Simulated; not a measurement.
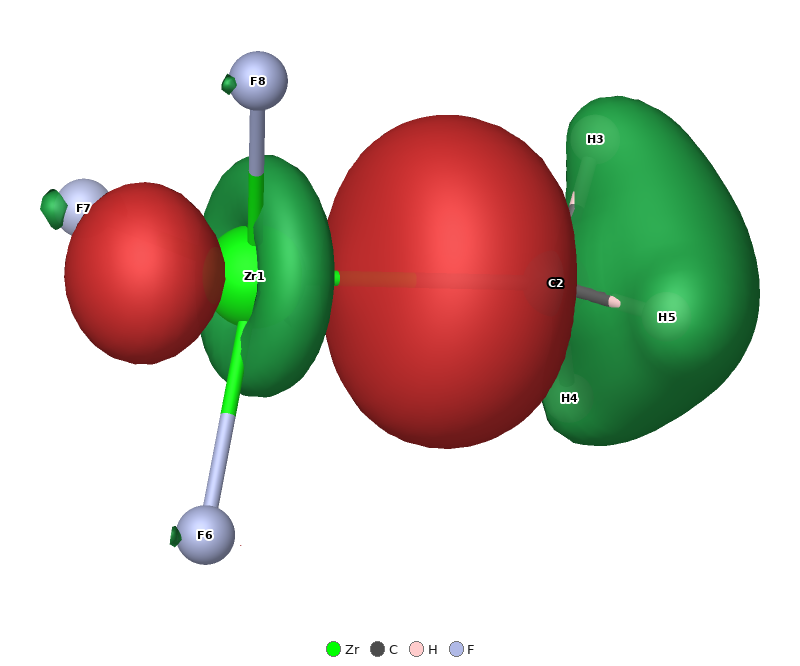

CH$_{3}$F$_{3}$Zr. The HOMO at ±0.15 Å⁻³ᐟ² (green and red are the two phases), seen at a tilt.

Geometry: PBE0-D4/def2-SVP; core potentials replace the inner electrons of Zr.

All numbers below come from RKS PBE0-D4/def2-TZVP.

Input

```
crystal:
  periodic: [false, false, false]
  atoms:
    - {symbol: Zr, position_ang: [-0.001400, 0.002179, -1.051738]}
    - {symbol: C, position_ang: [0.001580, -0.002406, 1.147987]}
    - {symbol: H, position_ang: [-1.027126, 0.047877, 1.547457]}
    - {symbol: H, position_ang: [0.560863, 0.862529, 1.547273]}
    - {symbol: H, position_ang: [0.472379, -0.920042, 1.543746]}
    - {symbol: F, position_ang: [1.823752, -0.021261, -1.580659]}
    - {symbol: F, position_ang: [-0.893747, 1.596749, -1.573771]}
    - {symbol: F, position_ang: [-0.936311, -1.565635, -1.580307]}
basis:
  gaussian: {orbitals: def2-TZVP, initial_orbitals: start.molden}
hamiltonian: {xc: pbe0, dispersion: d4}
scf: {omitted_lower_state_checks: [starts]}
output: {orbitals: {seedname: orbitals}}
```

Command:

```sh
dft run in.yaml --threads 4 --pin off --events-out ev --progress --plain --max-ram 3916MiB
```

Describe this orbital and give its energy.

Its weight (Hirshfeld) is mainly on C2 (about 55 %) and Zr1 (about 30 %). Its energy is −8.42 eV.

Run time: the PBE0-D4/def2-TZVP single point behind this (8 atoms in its input) took 1.7 s of wall time on 4 threads of Arm Neoverse V2. The host was shared, and the program was a development build.
